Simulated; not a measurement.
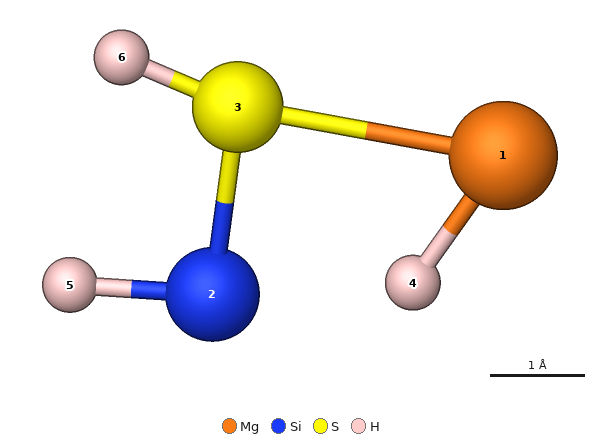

**Figure 1.** The starting structure (ball-and-stick view, seen at a tilt; atoms are numbered from 1 in the order of the input). Sticks mark near contacts.

**Molecular dynamics of MgSiH₃S (charge +1) (part 1 of 3)**

The run: molecular dynamics of MgSiH₃S, charge +1. Method and program: RKS B3LYP-D4/cc-pVDZ.

It belongs to a series of runs on one base structure; here: dynamics from the highest image of the converged band. Figures and captions count atoms from 1; the log counts them from 0 in places.

### Input file
```yaml
crystal:
  periodic: [false, false, false]
  atoms:
    - { symbol: Mg, position_ang: [-2.465734, -0.972468, 0.339282] }
    - { symbol: Si, position_ang: [0.386756, 0.668273, -0.965832] }
    - { symbol: S, position_ang: [0.31715, -0.4157, 0.912909] }
    - { symbol: H, position_ang: [-1.664623, -0.010263, -0.911472] }
    - { symbol: H, position_ang: [1.862353, 1.055646, -0.824004] }
    - { symbol: H, position_ang: [1.564099, -0.325489, 1.449108] }
total_charge: 1
basis:
  gaussian: { orbitals: cc-pVDZ }
hamiltonian:
  xc: b3lyp
  dispersion: d4
md:
  timestep: 0.5
  n_steps: 200
  ensemble: nve
  temperature: 300.0
  initial_velocities: maxwell_boltzmann
  seed: 3802
```

Launched with:
```bash
dft run input.yaml --threads 1 --pin off --max-ram 2048MiB --backend cpu --events-out ev --progress --plain --runs-dir out
```

### Output
```
Engine: dft, aarch64-unknown-linux-gnu
Functional definition: B3LYP
  parameter a0 = 0.2
  parameter ax = 0.72
  parameter ac = 0.81
  exchange = (1 - a0 - ax)*slater_x + ax*b88_x + a0*exact_x
  correlation = (1 - ac)*vwn_rpa_c + ac*lyp_c
782 factors; integrals over basis functions are off by at most 5.0e-4 eV
mean field evaluation 1: about -24194.2182 eV, gradient 3.4e1 eV
mean field evaluation 2: about -24183.9479 eV, gradient 5.4e1 eV
mean field evaluation 4: about -24198.8711 eV, gradient 9.4e0 eV
mean field evaluation 8: about -24199.3245 eV, gradient 1.3e-1 eV
mean field evaluation 16: about -24199.3245 eV, gradient 8.1e-6 eV
mean field -24199.32453655 eV, -889.3087738269 hartree, gradient 8.1e-6 eV, S^2 0.000000; 0 other end points of the search recorded, 0 dependent functions left out
the calculation of the forces begins
reference -24199.32479014 eV, -889.3087831463 hartree; 22, 22 occupied and 47, 47 virtual orbitals, 782 factors
md step     0: t =     0.00 fs  T =   300.0 K  F+E_penalty+E_count = -24199.56446438 eV  E_kin = 0.155112 eV  conserved = -24199.40935239 eV  (27 SCF iters)
these checks for a lower state are left out or cut short: starts, cluster_reference, orbital_swaps, neighbouring_geometries, increment
782 factors; integrals over basis functions are off by at most 5.1e-4 eV
mean field -24199.32434736 eV, -889.3087668742 hartree, gradient 1.5e-5 eV, S^2 0.000000; 0 other end points of the search recorded, 0 dependent functions left out
the calculation of the forces begins
reference -24199.32460100 eV, -889.3087761954 hartree; 22, 22 occupied and 47, 47 virtual orbitals, 782 factors
md step     1: t =     0.50 fs  T =   298.3 K  F+E_penalty+E_count = -24199.56360757 eV  E_kin = 0.154257 eV  conserved = -24199.40935054 eV  (24 SCF iters, 15 dispersion substeps)
[... from here on the SCF iterations and repeated set-up lines of each step are left out, up to the last step ...]
md step     2: t =     1.00 fs  T =   293.5 K  F+E_penalty+E_count = -24199.56109433 eV  E_kin = 0.151754 eV  conserved = -24199.40934034 eV  (24 SCF iters, 15 dispersion substeps)
md step     3: t =     1.50 fs  T =   285.8 K  F+E_penalty+E_count = -24199.55708418 eV  E_kin = 0.147761 eV  conserved = -24199.40932315 eV  (23 SCF iters, 15 dispersion substeps)
md step     4: t =     2.00 fs  T =   275.7 K  F+E_penalty+E_count = -24199.55184735 eV  E_kin = 0.142546 eV  conserved = -24199.40930088 eV  (23 SCF iters, 15 dispersion substeps)
md step     5: t =     2.50 fs  T =   263.9 K  F+E_penalty+E_count = -24199.54573517 eV  E_kin = 0.136460 eV  conserved = -24199.40927565 eV  (23 SCF iters, 15 dispersion substeps)
md step     6: t =     3.00 fs  T =   251.2 K  F+E_penalty+E_count = -24199.53914548 eV  E_kin = 0.129896 eV  conserved = -24199.40924983 eV  (23 SCF iters, 15 dispersion substeps)
md step     7: t =     3.50 fs  T =   238.4 K  F+E_penalty+E_count = -24199.53248576 eV  E_kin = 0.123260 eV  conserved = -24199.40922561 eV  (23 SCF iters, 15 dispersion substeps)
md step     8: t =     4.00 fs  T =   226.2 K  F+E_penalty+E_count = -24199.52613770 eV  E_kin = 0.116933 eV  conserved = -24199.40920501 eV  (23 SCF iters, 15 dispersion substeps)
md step     9: t =     4.50 fs  T =   215.1 K  F+E_penalty+E_count = -24199.52042467 eV  E_kin = 0.111235 eV  conserved = -24199.40918976 eV  (23 SCF iters, 15 dispersion substeps)
md step    10: t =     5.00 fs  T =   205.8 K  F+E_penalty+E_count = -24199.51558447 eV  E_kin = 0.106403 eV  conserved = -24199.40918119 eV  (23 SCF iters, 15 dispersion substeps)
md step    11: t =     5.50 fs  T =   198.4 K  F+E_penalty+E_count = -24199.51174889 eV  E_kin = 0.102569 eV  conserved = -24199.40917984 eV  (23 SCF iters, 15 dispersion substeps)
md step    12: t =     6.00 fs  T =   192.9 K  F+E_penalty+E_count = -24199.50893336 eV  E_kin = 0.099747 eV  conserved = -24199.40918600 eV  (24 SCF iters, 15 dispersion substeps)
md step    13: t =     6.50 fs  T =   189.2 K  F+E_penalty+E_count = -24199.50703632 eV  E_kin = 0.097838 eV  conserved = -24199.40919881 eV  (23 SCF iters, 15 dispersion substeps)
md step    14: t =     7.00 fs  T =   186.9 K  F+E_penalty+E_count = -24199.50585210 eV  E_kin = 0.096635 eV  conserved = -24199.40921674 eV  (23 SCF iters, 15 dispersion substeps)
md step    15: t =     7.50 fs  T =   185.4 K  F+E_penalty+E_count = -24199.50509601 eV  E_kin = 0.095858 eV  conserved = -24199.40923751 eV  (24 SCF iters, 15 dispersion substeps)
md step    16: t =     8.00 fs  T =   184.1 K  F+E_penalty+E_count = -24199.50444094 eV  E_kin = 0.095183 eV  conserved = -24199.40925834 eV  (23 SCF iters, 15 dispersion substeps)
md step    17: t =     8.50 fs  T =   182.4 K  F+E_penalty+E_count = -24199.50356187 eV  E_kin = 0.094286 eV  conserved = -24199.40927606 eV  (23 SCF iters, 15 dispersion substeps)
md step    18: t =     9.00 fs  T =   179.7 K  F+E_penalty+E_count = -24199.50218373 eV  E_kin = 0.092896 eV  conserved = -24199.40928796 eV  (23 SCF iters, 15 dispersion substeps)
md step    19: t =     9.50 fs  T =   175.7 K  F+E_penalty+E_count = -24199.50012468 eV  E_kin = 0.090833 eV  conserved = -24199.40929201 eV  (23 SCF iters, 15 dispersion substeps)
md step    20: t =    10.00 fs  T =   170.3 K  F+E_penalty+E_count = -24199.49732747 eV  E_kin = 0.088040 eV  conserved = -24199.40928731 eV  (24 SCF iters, 15 dispersion substeps)
md step    21: t =    10.50 fs  T =   163.6 K  F+E_penalty+E_count = -24199.49387188 eV  E_kin = 0.084597 eV  conserved = -24199.40927452 eV  (24 SCF iters, 15 dispersion substeps)
md step    22: t =    11.00 fs  T =   156.1 K  F+E_penalty+E_count = -24199.48996324 eV  E_kin = 0.080707 eV  conserved = -24199.40925585 eV  (23 SCF iters, 15 dispersion substeps)
md step    23: t =    11.50 fs  T =   148.3 K  F+E_penalty+E_count = -24199.48589694 eV  E_kin = 0.076662 eV  conserved = -24199.40923477 eV  (29 SCF iters, 15 dispersion substeps)
md step    24: t =    12.00 fs  T =   140.8 K  F+E_penalty+E_count = -24199.48200427 eV  E_kin = 0.072789 eV  conserved = -24199.40921533 eV  (23 SCF iters, 15 dispersion substeps)
md step    25: t =    12.50 fs  T =   134.2 K  F+E_penalty+E_count = -24199.47858975 eV  E_kin = 0.069389 eV  conserved = -24199.40920109 eV  (24 SCF iters, 15 dispersion substeps)
md step    26: t =    13.00 fs  T =   129.0 K  F+E_penalty+E_count = -24199.47587444 eV  E_kin = 0.066680 eV  conserved = -24199.40919457 eV  (23 SCF iters, 15 dispersion substeps)
md step    27: t =    13.50 fs  T =   125.3 K  F+E_penalty+E_count = -24199.47395738 eV  E_kin = 0.064761 eV  conserved = -24199.40919649 eV  (24 SCF iters, 15 dispersion substeps)
md step    28: t =    14.00 fs  T =   123.0 K  F+E_penalty+E_count = -24199.47280473 eV  E_kin = 0.063599 eV  conserved = -24199.40920564 eV  (24 SCF iters, 15 dispersion substeps)
md step    29: t =    14.50 fs  T =   121.9 K  F+E_penalty+E_count = -24199.47226808 eV  E_kin = 0.063049 eV  conserved = -24199.40921933 eV  (23 SCF iters, 15 dispersion substeps)
md step    30: t =    15.00 fs  T =   121.6 K  F+E_penalty+E_count = -24199.47212631 eV  E_kin = 0.062892 eV  conserved = -24199.40923408 eV  (23 SCF iters, 15 dispersion substeps)
md step    31: t =    15.50 fs  T =   121.6 K  F+E_penalty+E_count = -24199.47213965 eV  E_kin = 0.062893 eV  conserved = -24199.40924643 eV  (23 SCF iters, 15 dispersion substeps)
md step    32: t =    16.00 fs  T =   121.6 K  F+E_penalty+E_count = -24199.47210336 eV  E_kin = 0.062849 eV  conserved = -24199.40925387 eV  (23 SCF iters, 15 dispersion substeps)
md step    33: t =    16.50 fs  T =   121.1 K  F+E_penalty+E_count = -24199.47188902 eV  E_kin = 0.062634 eV  conserved = -24199.40925499 eV  (23 SCF iters, 15 dispersion substeps)
md step    34: t =    17.00 fs  T =   120.3 K  F+E_penalty+E_count = -24199.47146769 eV  E_kin = 0.062218 eV  conserved = -24199.40924975 eV  (24 SCF iters, 15 dispersion substeps)
md step    35: t =    17.50 fs  T =   119.3 K  F+E_penalty+E_count = -24199.47091243 eV  E_kin = 0.061673 eV  conserved = -24199.40923916 eV  (23 SCF iters, 15 dispersion substeps)
md step    36: t =    18.00 fs  T =   118.3 K  F+E_penalty+E_count = -24199.47038321 eV  E_kin = 0.061158 eV  conserved = -24199.40922491 eV  (24 SCF iters, 15 dispersion substeps)
md step    37: t =    18.50 fs  T =   117.8 K  F+E_penalty+E_count = -24199.47009951 eV  E_kin = 0.060890 eV  conserved = -24199.40920928 eV  (23 SCF iters, 15 dispersion substeps)
md step    38: t =    19.00 fs  T =   118.2 K  F+E_penalty+E_count = -24199.47030583 eV  E_kin = 0.061111 eV  conserved = -24199.40919448 eV  (24 SCF iters, 15 dispersion substeps)
md step    39: t =    19.50 fs  T =   120.0 K  F+E_penalty+E_count = -24199.47123656 eV  E_kin = 0.062054 eV  conserved = -24199.40918250 eV  (23 SCF iters, 15 dispersion substeps)
md step    40: t =    20.00 fs  T =   123.6 K  F+E_penalty+E_count = -24199.47308397 eV  E_kin = 0.063909 eV  conserved = -24199.40917491 eV  (23 SCF iters, 15 dispersion substeps)
md step    41: t =    20.50 fs  T =   129.2 K  F+E_penalty+E_count = -24199.47597233 eV  E_kin = 0.066800 eV  conserved = -24199.40917280 eV  (23 SCF iters, 15 dispersion substeps)
md step    42: t =    21.00 fs  T =   136.9 K  F+E_penalty+E_count = -24199.47993977 eV  E_kin = 0.070763 eV  conserved = -24199.40917673 eV  (24 SCF iters, 15 dispersion substeps)
md step    43: t =    21.50 fs  T =   146.5 K  F+E_penalty+E_count = -24199.48492842 eV  E_kin = 0.075742 eV  conserved = -24199.40918674 eV  (24 SCF iters, 15 dispersion substeps)
md step    44: t =    22.00 fs  T =   157.8 K  F+E_penalty+E_count = -24199.49078327 eV  E_kin = 0.081581 eV  conserved = -24199.40920235 eV  (24 SCF iters, 15 dispersion substeps)
md step    45: t =    22.50 fs  T =   170.3 K  F+E_penalty+E_count = -24199.49725921 eV  E_kin = 0.088037 eV  conserved = -24199.40922260 eV  (24 SCF iters, 15 dispersion substeps)
md step    46: t =    23.00 fs  T =   183.3 K  F+E_penalty+E_count = -24199.50403637 eV  E_kin = 0.094790 eV  conserved = -24199.40924609 eV  (24 SCF iters, 15 dispersion substeps)
md step    47: t =    23.50 fs  T =   196.3 K  F+E_penalty+E_count = -24199.51074280 eV  E_kin = 0.101472 eV  conserved = -24199.40927098 eV  (24 SCF iters, 15 dispersion substeps)
md step    48: t =    24.00 fs  T =   208.3 K  F+E_penalty+E_count = -24199.51698396 eV  E_kin = 0.107689 eV  conserved = -24199.40929520 eV  (28 SCF iters, 15 dispersion substeps)
md step    49: t =    24.50 fs  T =   218.7 K  F+E_penalty+E_count = -24199.52237689 eV  E_kin = 0.113061 eV  conserved = -24199.40931632 eV  (25 SCF iters, 15 dispersion substeps)
md step    50: t =    25.00 fs  T =   226.8 K  F+E_penalty+E_count = -24199.52658745 eV  E_kin = 0.117255 eV  conserved = -24199.40933214 eV  (24 SCF iters, 15 dispersion substeps)
md step    51: t =    25.50 fs  T =   232.1 K  F+E_penalty+E_count = -24199.52936611 eV  E_kin = 0.120025 eV  conserved = -24199.40934079 eV  (25 SCF iters, 15 dispersion substeps)
md step    52: t =    26.00 fs  T =   234.5 K  F+E_penalty+E_count = -24199.53057797 eV  E_kin = 0.121237 eV  conserved = -24199.40934088 eV  (25 SCF iters, 15 dispersion substeps)
md step    53: t =    26.50 fs  T =   233.8 K  F+E_penalty+E_count = -24199.53022270 eV  E_kin = 0.120890 eV  conserved = -24199.40933221 eV  (25 SCF iters, 15 dispersion substeps)
md step    54: t =    27.00 fs  T =   230.4 K  F+E_penalty+E_count = -24199.52843832 eV  E_kin = 0.119123 eV  conserved = -24199.40931562 eV  (25 SCF iters, 15 dispersion substeps)
md step    55: t =    27.50 fs  T =   224.7 K  F+E_penalty+E_count = -24199.52548700 eV  E_kin = 0.116194 eV  conserved = -24199.40929321 eV  (25 SCF iters, 15 dispersion substeps)
md step    56: t =    28.00 fs  T =   217.5 K  F+E_penalty+E_count = -24199.52172214 eV  E_kin = 0.112454 eV  conserved = -24199.40926799 eV  (25 SCF iters, 15 dispersion substeps)
md step    57: t =    28.50 fs  T =   209.5 K  F+E_penalty+E_count = -24199.51754087 eV  E_kin = 0.108297 eV  conserved = -24199.40924347 eV  (25 SCF iters, 15 dispersion substeps)
md step    58: t =    29.00 fs  T =   201.4 K  F+E_penalty+E_count = -24199.51332929 eV  E_kin = 0.104106 eV  conserved = -24199.40922297 eV  (25 SCF iters, 15 dispersion substeps)
md step    59: t =    29.50 fs  T =   193.8 K  F+E_penalty+E_count = -24199.50941077 eV  E_kin = 0.100202 eV  conserved = -24199.40920898 eV  (25 SCF iters, 15 dispersion substeps)
md step    60: t =    30.00 fs  T =   187.2 K  F+E_penalty+E_count = -24199.50600696 eV  E_kin = 0.096804 eV  conserved = -24199.40920271 eV  (25 SCF iters, 15 dispersion substeps)
md step    61: t =    30.50 fs  T =   181.8 K  F+E_penalty+E_count = -24199.50321912 eV  E_kin = 0.094015 eV  conserved = -24199.40920379 eV  (25 SCF iters, 15 dispersion substeps)
md step    62: t =    31.00 fs  T =   177.6 K  F+E_penalty+E_count = -24199.50103238 eV  E_kin = 0.091822 eV  conserved = -24199.40921067 eV  (25 SCF iters, 15 dispersion substeps)
md step    63: t =    31.50 fs  T =   174.3 K  F+E_penalty+E_count = -24199.49933980 eV  E_kin = 0.090119 eV  conserved = -24199.40922095 eV  (25 SCF iters, 15 dispersion substeps)
md step    64: t =    32.00 fs  T =   171.6 K  F+E_penalty+E_count = -24199.49797931 eV  E_kin = 0.088747 eV  conserved = -24199.40923200 eV  (25 SCF iters, 15 dispersion substeps)
md step    65: t =    32.50 fs  T =   169.3 K  F+E_penalty+E_count = -24199.49677444 eV  E_kin = 0.087533 eV  conserved = -24199.40924155 eV  (25 SCF iters, 15 dispersion substeps)
md step    66: t =    33.00 fs  T =   167.0 K  F+E_penalty+E_count = -24199.49557030 eV  E_kin = 0.086322 eV  conserved = -24199.40924800 eV  (25 SCF iters, 15 dispersion substeps)
md step    67: t =    33.50 fs  T =   164.4 K  F+E_penalty+E_count = -24199.49425901 eV  E_kin = 0.085008 eV  conserved = -24199.40925061 eV  (24 SCF iters, 15 dispersion substeps)
md step    68: t =    34.00 fs  T =   161.6 K  F+E_penalty+E_count = -24199.49279207 eV  E_kin = 0.083543 eV  conserved = -24199.40924945 eV  (24 SCF iters, 15 dispersion substeps)
md step    69: t =    34.50 fs  T =   158.5 K  F+E_penalty+E_count = -24199.49118017 eV  E_kin = 0.081935 eV  conserved = -24199.40924517 eV  (24 SCF iters, 15 dispersion substeps)
md step    70: t =    35.00 fs  T =   155.2 K  F+E_penalty+E_count = -24199.48948347 eV  E_kin = 0.080245 eV  conserved = -24199.40923885 eV  (23 SCF iters, 15 dispersion substeps)
md step    71: t =    35.50 fs  T =   151.9 K  F+E_penalty+E_count = -24199.48779553 eV  E_kin = 0.078564 eV  conserved = -24199.40923165 eV  (28 SCF iters, 15 dispersion substeps)
md step    72: t =    36.00 fs  T =   148.9 K  F+E_penalty+E_count = -24199.48622502 eV  E_kin = 0.077000 eV  conserved = -24199.40922470 eV  (24 SCF iters, 15 dispersion substeps)
md step    73: t =    36.50 fs  T =   146.3 K  F+E_penalty+E_count = -24199.48487761 eV  E_kin = 0.075659 eV  conserved = -24199.40921898 eV  (24 SCF iters, 15 dispersion substeps)
md step    74: t =    37.00 fs  T =   144.3 K  F+E_penalty+E_count = -24199.48384028 eV  E_kin = 0.074625 eV  conserved = -24199.40921524 eV  (23 SCF iters, 15 dispersion substeps)
md step    75: t =    37.50 fs  T =   143.0 K  F+E_penalty+E_count = -24199.48316911 eV  E_kin = 0.073955 eV  conserved = -24199.40921398 eV  (24 SCF iters, 15 dispersion substeps)
md step    76: t =    38.00 fs  T =   142.5 K  F+E_penalty+E_count = -24199.48288111 eV  E_kin = 0.073666 eV  conserved = -24199.40921544 eV  (24 SCF iters, 15 dispersion substeps)
md step    77: t =    38.50 fs  T =   142.6 K  F+E_penalty+E_count = -24199.48295031 eV  E_kin = 0.073731 eV  conserved = -24199.40921960 eV  (24 SCF iters, 15 dispersion substeps)
md step    78: t =    39.00 fs  T =   143.3 K  F+E_penalty+E_count = -24199.48330820 eV  E_kin = 0.074082 eV  conserved = -24199.40922616 eV  (25 SCF iters, 15 dispersion substeps)
md step    79: t =    39.50 fs  T =   144.3 K  F+E_penalty+E_count = -24199.48384849 eV  E_kin = 0.074614 eV  conserved = -24199.40923458 eV  (25 SCF iters, 15 dispersion substeps)
md step    80: t =    40.00 fs  T =   145.4 K  F+E_penalty+E_count = -24199.48443638 eV  E_kin = 0.075192 eV  conserved = -24199.40924399 eV  (25 SCF iters, 15 dispersion substeps)
md step    81: t =    40.50 fs  T =   146.4 K  F+E_penalty+E_count = -24199.48492222 eV  E_kin = 0.075669 eV  conserved = -24199.40925331 eV  (24 SCF iters, 15 dispersion substeps)
md step    82: t =    41.00 fs  T =   146.8 K  F+E_penalty+E_count = -24199.48515920 eV  E_kin = 0.075898 eV  conserved = -24199.40926118 eV  (25 SCF iters, 15 dispersion substeps)
md step    83: t =    41.50 fs  T =   146.5 K  F+E_penalty+E_count = -24199.48502433 eV  E_kin = 0.075758 eV  conserved = -24199.40926628 eV  (25 SCF iters, 15 dispersion substeps)
md step    84: t =    42.00 fs  T =   145.4 K  F+E_penalty+E_count = -24199.48444055 eV  E_kin = 0.075173 eV  conserved = -24199.40926724 eV  (25 SCF iters, 15 dispersion substeps)
md step    85: t =    42.50 fs  T =   143.4 K  F+E_penalty+E_count = -24199.48339778 eV  E_kin = 0.074135 eV  conserved = -24199.40926300 eV  (24 SCF iters, 15 dispersion substeps)
md step    86: t =    43.00 fs  T =   140.6 K  F+E_penalty+E_count = -24199.48196922 eV  E_kin = 0.072716 eV  conserved = -24199.40925298 eV  (24 SCF iters, 15 dispersion substeps)
md step    87: t =    43.50 fs  T =   137.5 K  F+E_penalty+E_count = -24199.48031880 eV  E_kin = 0.071081 eV  conserved = -24199.40923743 eV  (24 SCF iters, 15 dispersion substeps)
md step    88: t =    44.00 fs  T =   134.4 K  F+E_penalty+E_count = -24199.47869640 eV  E_kin = 0.069479 eV  conserved = -24199.40921764 eV  (25 SCF iters, 15 dispersion substeps)
md step    89: t =    44.50 fs  T =   131.9 K  F+E_penalty+E_count = -24199.47741789 eV  E_kin = 0.068222 eV  conserved = -24199.40919570 eV  (25 SCF iters, 15 dispersion substeps)
md step    90: t =    45.00 fs  T =   130.9 K  F+E_penalty+E_count = -24199.47683131 eV  E_kin = 0.067657 eV  conserved = -24199.40917447 eV  (25 SCF iters, 15 dispersion substeps)
md step    91: t =    45.50 fs  T =   131.7 K  F+E_penalty+E_count = -24199.47727208 eV  E_kin = 0.068115 eV  conserved = -24199.40915706 eV  (25 SCF iters, 15 dispersion substeps)
md step    92: t =    46.00 fs  T =   135.1 K  F+E_penalty+E_count = -24199.47901426 eV  E_kin = 0.069868 eV  conserved = -24199.40914628 eV  (24 SCF iters, 15 dispersion substeps)
md step    93: t =    46.50 fs  T =   141.3 K  F+E_penalty+E_count = -24199.48222691 eV  E_kin = 0.073083 eV  conserved = -24199.40914403 eV  (25 SCF iters, 15 dispersion substeps)
md step    94: t =    47.00 fs  T =   150.5 K  F+E_penalty+E_count = -24199.48694431 eV  E_kin = 0.077793 eV  conserved = -24199.40915109 eV  (28 SCF iters, 15 dispersion substeps)
md step    95: t =    47.50 fs  T =   162.2 K  F+E_penalty+E_count = -24199.49305588 eV  E_kin = 0.083889 eV  conserved = -24199.40916657 eV  (25 SCF iters, 15 dispersion substeps)
md step    96: t =    48.00 fs  T =   176.3 K  F+E_penalty+E_count = -24199.50031901 eV  E_kin = 0.091130 eV  conserved = -24199.40918853 eV  (25 SCF iters, 15 dispersion substeps)
md step    97: t =    48.50 fs  T =   191.8 K  F+E_penalty+E_count = -24199.50839044 eV  E_kin = 0.099177 eV  conserved = -24199.40921393 eV  (25 SCF iters, 15 dispersion substeps)
md step    98: t =    49.00 fs  T =   208.2 K  F+E_penalty+E_count = -24199.51687124 eV  E_kin = 0.107631 eV  conserved = -24199.40923983 eV  (24 SCF iters, 15 dispersion substeps)
md step    99: t =    49.50 fs  T =   224.5 K  F+E_penalty+E_count = -24199.52535493 eV  E_kin = 0.116091 eV  conserved = -24199.40926344 eV  (25 SCF iters, 15 dispersion substeps)
md step   100: t =    50.00 fs  T =   240.2 K  F+E_penalty+E_count = -24199.53347234 eV  E_kin = 0.124190 eV  conserved = -24199.40928256 eV  (24 SCF iters, 15 dispersion substeps)
md step   101: t =    50.50 fs  T =   254.6 K  F+E_penalty+E_count = -24199.54092718 eV  E_kin = 0.131632 eV  conserved = -24199.40929564 eV  (24 SCF iters, 15 dispersion substeps)
```

Run time: the B3LYP-D4/cc-pVDZ dynamics run behind this (6 atoms in its input) took 16 min (wall time) on one thread of Arm Neoverse N1, with a peak memory of 0.13 GiB. The host was shared, so the time is rough. The program was a development build.
